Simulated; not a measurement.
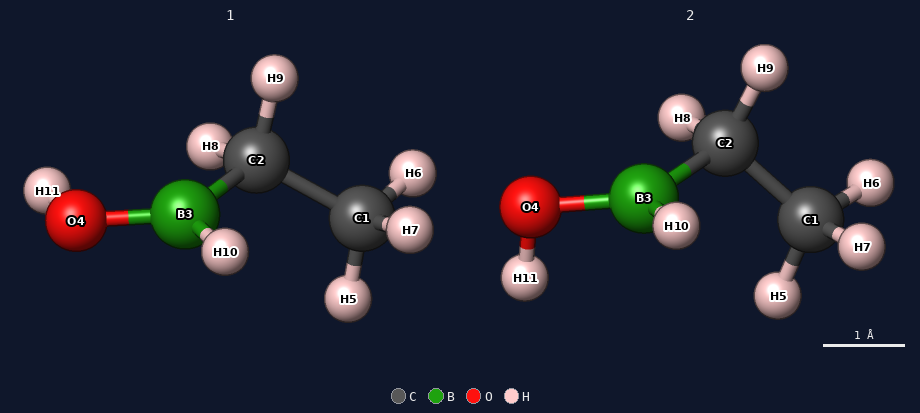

Two geometries of C$_{2}$H$_{7}$BO, drawn at one scale. One is the start of a relaxation, the other its converged end. The picture is a ball-and-stick view, seen at a tilt.

Theory: RKS PBE0/def2-SVP. Set-up: no spin polarisation; force threshold 0.015 eV/Å; at most 40 steps.

Q: Which of the two is the end point?

A: Structure 1 is the relaxed one. The run was meant to prepare an end point of a later path (torsion) calculation, from a guessed geometry; whether the relaxed structure still is that end point isn't judged here. The energy falls by 1.101 eV in 15 accepted moves (17 points after the start). The largest force component goes from 2.9 to 0.0032 eV/Å. The line search rejected the trial steps at points 12, 16 of the run, counted from 0. The largest move after the best rigid fit is that of H11, 1.10 Å. Largest moves by element: H 1.10 Å, O 0.28 Å, C 0.24 Å, B 0.20 Å. Near-neighbour distances that change, for instance: B3–O4 1.427 → 1.352 Å, C1–C2 1.465 → 1.528 Å, O4–H11 1.023 → 0.964 Å, C1–H5 1.156 → 1.102 Å. Among the angles between lasting bonds that change: B3–O4–H11 102.6° → 112.8°, B3–C2–H9 111.0° → 104.9°, C1–C2–B3 109.7° → 114.8°. Among other motions, groups turn about B3–O4 by about 85°.

Cost: the PBE0/def2-SVP relaxation behind this (11 atoms in its input) needed 89 s of wall time on one thread of Intel Xeon at 2.7 GHz, with a peak memory of 0.18 GiB. The command was `dft run input.yaml --threads 1 --pin off --max-ram 2048MiB --backend cpu --events-out ev --progress --plain --runs-dir out`. The host was shared with other jobs. The program was a development build.
